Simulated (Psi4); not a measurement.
## Run report: CH$_{6}$FNSSi, single-point calculation

- system: CH$_{6}$FNSSi, SMILES NC(F)([SiH3])S
- method: wB97X-D/6-31G*, RKS (Psi4 1.11)

The geometry comes from this level: PBE0-D4/def2-TZVP.

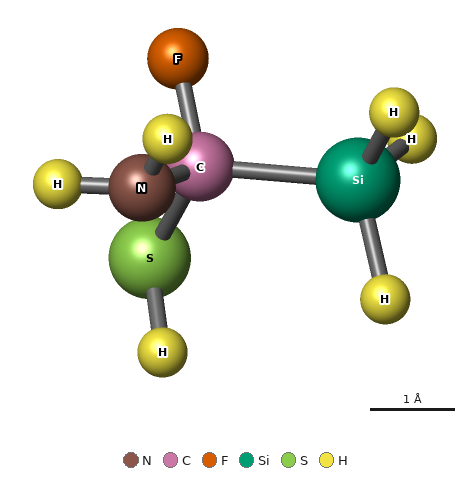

*The input geometry (ball-and-stick view, seen at a tilt).*

Bond lengths as drawn: C–F 1.42 Å, C–N 1.40 Å, C–S 1.83 Å, C–Si 1.91 Å, H–N 1.01 Å, H–S 1.34 Å and H–Si 1.48 to 1.49 Å.

## Input file (job.py)
```python
import psi4

psi4.set_memory('1600 MB')
psi4.set_num_threads(1)
psi4.set_output_file('ch6fnssi.out', False)

m = psi4.geometry("""
N     -0.255900     0.937900     1.111700
C      0.048700     0.532000    -0.191700
F      1.057800     1.325800    -0.790200
Si     0.626800    -1.285500    -0.288300
S     -1.378700     0.805600    -1.303800
H      0.510600     0.799900     1.757600
H     -0.603600     1.888400     1.155800
H      1.130100    -1.552400    -1.654400
H     -0.525900    -2.161600     0.032800
H      1.708200    -1.499600     0.713800
H     -2.252900     0.152500    -0.522700
symmetry c1
""")

psi4.set_options({
    'basis': '6-31G*',
    'reference': 'rks',
    'scf_type': 'df',
    'guess': 'huckel',
})

result, w = psi4.energy("WB97X-D", molecule=m, return_wfn=True)
print(f'total energy {result:.8f} hartree = {result * 27.211386:.5f} eV')
```

Machine: 1 thread of Intel Xeon (Granite Rapids), 64 GiB of memory available, shared host.

Command:
```bash
python job.py
```

## The program's output
```
Psi4 1.11 release

   => Loading Basis Set <=

    Name: 6-31G*
    Role: ORBITAL
    Keyword: BASIS

   => WB97X-D: Empirical Dispersion <=

    Chai and Head-Gordon Dispersion Correction

        s6 =       1.000000

         ---------------------------------------------------------
                                   SCF
                              RKS Reference
                        1 Threads,   1525 MiB Core
         ---------------------------------------------------------

  ==> Geometry <==

    Molecular point group: c1
    Full point group: C1

    Geometry (in Angstrom), charge = 0, multiplicity = 1:

       Center              X                  Y                   Z               Mass
    ------------   -----------------  -----------------  -----------------  -----------------
         N           -0.170490857571     0.648644999327     1.562180282348    14.003074004430
         C            0.134109142429     0.242744999327     0.258780282348    12.000000000000
         F            1.143209142429     1.036544999327    -0.339719717652    18.998403162730
         SI           0.712209142429    -1.574755000673     0.162180282348    27.976926534650
         S           -1.293290857571     0.516344999327    -0.853319717652    31.972071174400
         H            0.596009142429     0.510644999327     2.208080282348     1.007825032230
         H           -0.518190857571     1.599144999327     1.606280282348     1.007825032230
         H            1.215509142429    -1.841655000673    -1.203919717652     1.007825032230
         H           -0.440490857571    -2.450855000673     0.483280282348     1.007825032230
         H            1.793609142429    -1.788855000673     1.164280282348     1.007825032230
         H           -2.167490857571    -0.136755000673    -0.072219717652     1.007825032230

  Running in c1 symmetry.

  Rotational constants: A =      0.12173  B =      0.08029  C =      0.06941 [cm^-1]
  Rotational constants: A =   3649.41077  B =   2407.06566  C =   2080.98005 [MHz]
  Nuclear repulsion =  307.606974284243336

  Charge       = 0
  Multiplicity = 1
  Electrons    = 58
  Nalpha       = 29
  Nbeta        = 29

  ==> Algorithm <==

  SCF Algorithm Type is DF.
  DIIS enabled.
  MOM disabled.
  Fractional occupation disabled.
  Guess Type is HUCKEL.
  Energy threshold   = 1.00e-06
  Density threshold  = 1.00e-06
  Integral threshold = 1.00e-12

  ==> Primary Basis <==

  Basis Set: 6-31G*
    Blend: 6-31G*
    Number of shells: 46
    Number of basis functions: 95
    Number of Cartesian functions: 95
    Spherical Harmonics?: false
    Max angular momentum: 2

  ==> DFT Potential <==

   => LibXC <=

    Version 7.1.2

   => Composite Functional: WB97X-D <=

    wB97X-D Hyb-GGA Exchange-Correlation Functional

    Deriv               =              1
    GGA                 =           TRUE
    Meta                =          FALSE

    Exchange Hybrid     =           TRUE
    MP2 Hybrid          =          FALSE

   => Exchange-Correlation Functionals <=

    1.0000   wB97X-D range-separated functional

   => Exact (HF) Exchange <=

    0.7780            HF,LR [omega = 0.2000]
    0.2220               HF

   => LibXC Density Thresholds  <==

    XC_HYB_GGA_XC_WB97X_D:  1.00E-14

   => Molecular Quadrature <=

    Radial Scheme          =       TREUTLER
    Pruning Scheme         =           NONE
    Nuclear Scheme         =       TREUTLER

    Blocking Scheme        =         OCTREE
    BS radius alpha        =              1
    Pruning alpha          =              1
    Radial Points          =             75
    Spherical Points       =            302
    Total Points           =         235798
    Total Blocks           =           1792
    Max Points             =            256
    Max Functions          =             93
    Weights Tolerance      =       1.00E-15

   => Loading Basis Set <=

    Name: (6-31G* AUX)
    Role: JKFIT
    Keyword: DF_BASIS_SCF

  ==> Integral Setup <==

  DFHelper Memory: AOs need 0.136 GiB; user supplied 0.600 GiB.
  SCF_SUBTYPE=INCORE selected. In-core MEM_DF algorithm will be used.
  Using in-core AOs.

  ==> MemDFJK: Density-Fitted J/K Matrices <==

    J tasked:                   Yes
    K tasked:                   Yes
    wK tasked:                  Yes
    Omega:                2.000E-01
    Memory [MiB]:               614
    Algorithm:                 Core
    Schwarz Cutoff:           1E-12
    Mask sparsity (%):       0.9529
    Fitting Condition:        1E-10

   => Auxiliary Basis Set <=

  Basis Set: (6-31G* AUX)
    Blend: CC-PVDZ-JKFIT
    Number of shells: 198
    Number of basis functions: 653
    Number of Cartesian functions: 653
    Spherical Harmonics?: false
    Max angular momentum: 3

  Cached 100.0% of DFT collocation blocks in 0.517 [GiB].

  Minimum eigenvalue in the overlap matrix is 3.8766582313E-03.
  Reciprocal condition number of the overlap matrix is 5.6724282929E-04.
    Using symmetric orthogonalization.

  ==> Pre-Iterations <==

   -------------------------------------------------------
    Irrep   Nso     Nmo     Nalpha   Nbeta   Ndocc  Nsocc
   -------------------------------------------------------
     A         95      95      29      29      29       0
   -------------------------------------------------------
    Total      95      95      29      29      29       0
   -------------------------------------------------------

  ==> Iterations <==

                           Total Energy        Delta E     RMS |[F,P]|

   @DF-RKS iter   1:  -882.63192344843139   -8.82632e+02   1.91335e-02 DIIS/ADIIS
   @DF-RKS iter   2:  -883.26315364499010   -6.31230e-01   1.31651e-02 DIIS/ADIIS
   @DF-RKS iter   3:  -883.73709775556210   -4.73944e-01   6.19992e-03 DIIS/ADIIS
   @DF-RKS iter   4:  -883.86748746645537   -1.30390e-01   9.72396e-04 DIIS/ADIIS
   @DF-RKS iter   5:  -883.86997209457263   -2.48463e-03   3.57461e-04 DIIS/ADIIS
   @DF-RKS iter   6:  -883.87045908604603   -4.86991e-04   6.12326e-05 DIIS
   @DF-RKS iter   7:  -883.87048412400577   -2.50380e-05   1.73531e-05 DIIS
   @DF-RKS iter   8:  -883.87048605111841   -1.92711e-06   6.99477e-06 DIIS
   @DF-RKS iter   9:  -883.87048634592384   -2.94805e-07   1.62068e-06 DIIS
   @DF-RKS iter  10:  -883.87048636696863   -2.10448e-08   2.76107e-07 DIIS
  Energy and wave function converged.

  ==> Post-Iterations <==

   Electrons on quadrature grid:
      Ntotal   =   58.0000265723 ; deviation = 2.657e-05

    Orbital Energies [Eh]
    ---------------------

    Doubly Occupied:

       1A    -89.045620     2A    -66.282718     3A    -24.807097
       4A    -14.465259     5A    -10.427208     6A     -8.068509
       7A     -6.018453     8A     -6.014845     9A     -6.007985
      10A     -5.401853    11A     -3.746163    12A     -3.745840
      13A     -3.745607    14A     -1.288117    15A     -1.023029
      16A     -0.863493    17A     -0.730339    18A     -0.653138
      19A     -0.607926    20A     -0.602431    21A     -0.552124
      22A     -0.525236    23A     -0.465176    24A     -0.454415
      25A     -0.437316    26A     -0.428449    27A     -0.389686
      28A     -0.366314    29A     -0.327739

    Virtual:

      30A      0.076076    31A      0.109033    32A      0.129122
      33A      0.140537    34A      0.148811    35A      0.182131
      36A      0.211116    37A      0.220575    38A      0.239749
      39A      0.280926    40A      0.303016    41A      0.318513
      42A      0.359081    43A      0.418355    44A      0.438300
      45A      0.462379    46A      0.481400    47A      0.520886
      48A      0.579273    49A      0.599589    50A      0.680721
      51A      0.710102    52A      0.741255    53A      0.761476
      54A      0.791260    55A      0.814231    56A      0.818072
      57A      0.854250    58A      0.865486    59A      0.927136
      60A      0.960773    61A      1.008076    62A      1.017666
      63A      1.040862    64A      1.063575    65A      1.111278
      66A      1.144081    67A      1.209008    68A      1.221249
      69A      1.253745    70A      1.287329    71A      1.313989
      72A      1.463047    73A      1.487878    74A      1.510542
      75A      1.590589    76A      1.619977    77A      1.851434
      78A      1.948905    79A      1.960195    80A      2.016043
      81A      2.108257    82A      2.138900    83A      2.188457
      84A      2.276212    85A      2.305762    86A      2.431873
      87A      2.646820    88A      2.652007    89A      2.798515
      90A      3.042037    91A      3.142350    92A      3.861646
      93A      4.015008    94A      4.388468    95A      4.519531

    Final Occupation by Irrep:
              A
    DOCC [    29 ]
    NA   [    29 ]
    NB   [    29 ]

  @DF-RKS Final Energy:  -883.87048636696863

   => Energetics <=

    Nuclear Repulsion Energy =            307.6069742842433357
    One-Electron Energy =               -1832.8510134572102288
    Two-Electron Energy =                 692.6564712804042756
    DFT Exchange-Correlation Energy =     -51.2783265058435234
    Empirical Dispersion Energy =          -0.0045919685624186
    VV10 Nonlocal Energy =                  0.0000000000000000
    Total Energy =                       -883.8704863669686347

Computation Completed

Properties will be evaluated at   0.000000,   0.000000,   0.000000 [a0]

Properties computed using the SCF density matrix

 Multipole Moments:

 ------------------------------------------------------------------------------------
     Multipole            Electronic (a.u.)      Nuclear  (a.u.)        Total (a.u.)
 ------------------------------------------------------------------------------------

 L = 1.  Multiply by 2.5417464519 to convert [e a0] to [Debye]
 Dipole X            :          0.5722543           -0.6475520           -0.0752976
 Dipole Y            :          4.6815053           -4.8518530           -0.1703477
 Dipole Z            :         -3.3629027            4.2209988            0.8580961
 Magnitude           :                                                    0.8780758

 ------------------------------------------------------------------------------------

	total time  =          6 seconds =       0.10 minutes
```

## Standard output
```
total energy -883.87048637 hartree = -24051.34098 eV
```

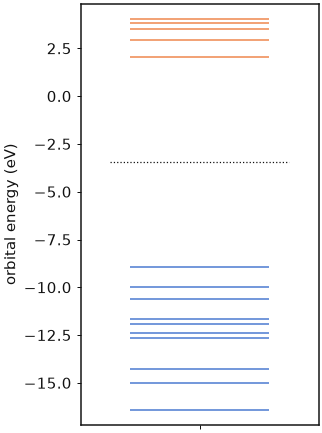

*Orbital energies near the frontier; the dotted line parts filled from empty levels, and levels within 0.02 eV of each other stand side by side.*

Highest filled −8.92 eV, lowest empty 2.07 eV, 10.99 eV apart.

## Results in brief

```csv
quantity,value
outcome,converged
total energy,−883.870486 hartree
dispersion energy,−0.004592 hartree
basis functions,95
HOMO,−8.92 eV
LUMO,2.07 eV
dipole moment,2.23 D
wall time,7.2 s
peak memory,0.89 GiB
```
